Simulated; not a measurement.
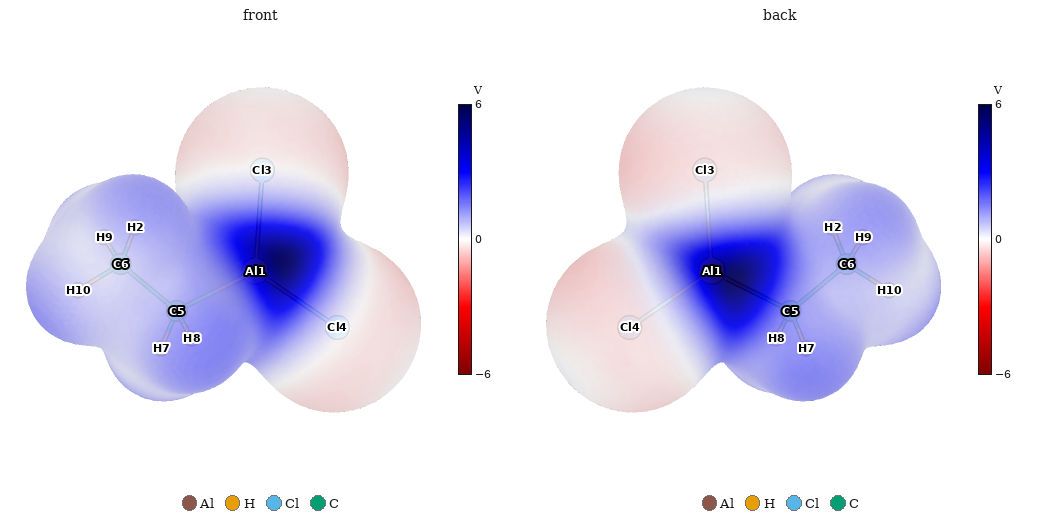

The picture shows: C₂H₅AlCl₂. The electrostatic potential painted on the density surface at 0.004 e/bohr³, seen from the front and from behind; the colour scale runs from red (negative) to blue (positive).

The product side of a reaction path; geometry: PBE0-D4/def2-TZVP.

Computed with RKS PBE0-D4/def2-TZVPP.

The calculation's input:

```
crystal:
  periodic: [false, false, false]
  atoms:
    - {symbol: Al, position_ang: [-0.798376, -1.280332, 0.577240]}
    - {symbol: H, position_ang: [1.740808, 0.197178, -0.607636]}
    - {symbol: Cl, position_ang: [-0.120663, -2.825431, -0.659703]}
    - {symbol: Cl, position_ang: [-2.177459, -1.795107, 2.063122]}
    - {symbol: C, position_ang: [-0.181942, 0.545846, 0.363620]}
    - {symbol: C, position_ang: [0.831700, 0.784979, -0.753624]}
    - {symbol: H, position_ang: [-1.073983, 1.168816, 0.222026]}
    - {symbol: H, position_ang: [0.223319, 0.860906, 1.333333]}
    - {symbol: H, position_ang: [0.430146, 0.506663, -1.730640]}
    - {symbol: H, position_ang: [1.126351, 1.836585, -0.807637]}
basis:
  gaussian: {orbitals: def2-TZVPP}
hamiltonian: {xc: pbe0, dispersion: d4}
output: {orbitals: {seedname: orbitals}}
```

Launched as:

```sh
dft run in.yaml --threads 4 --pin off --events-out ev --progress --plain --max-ram 9574MiB
```

> Where is the surface potential most negative and most positive?

The most negative region (about −0.5 V, or −12 kcal/mol for a unit charge) lies over Cl3 and Cl4, the most positive (about +5.6 V, or +129 kcal/mol for a unit charge) over Al1.

Timing: the PBE0-D4/def2-TZVPP run behind this (10 atoms in its input) needed 3 s (wall time) on 4 threads of Intel Xeon Platinum 8488C. The host was shared with other jobs. The program was a development build.
